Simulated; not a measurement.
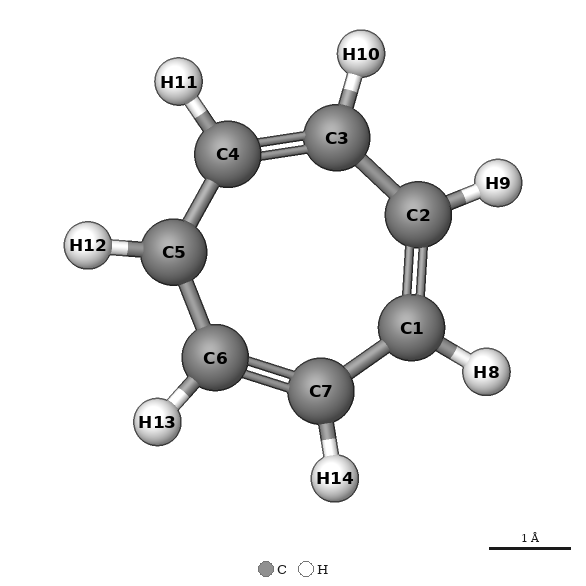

Figure made from data computed with an electronic-structure code.

The view is orthographic, and the bar gives the scale. State: charge +1, singlet. Geometry: a fixed input geometry, not necessarily a minimum.

Write Cartesian coordinates in Å in the frame of the picture: x to the right, y up, z towards the viewer, origin at the mean of the atomic positions.

```xyz
14
C7H7
C    1.37  -0.81  -0.27
C    1.45   0.59  -0.38
C    0.45   1.54  -0.20
C   -0.90   1.33   0.13
C   -1.57   0.12   0.36
C   -1.05  -1.18   0.32
C    0.25  -1.59   0.04
H    2.30  -1.35  -0.46
H    2.44   0.98  -0.63
H    0.75   2.58  -0.33
H   -1.51   2.23   0.22
H   -2.63   0.21   0.60
H   -1.77  -1.97   0.53
H    0.42  -2.67   0.06
```
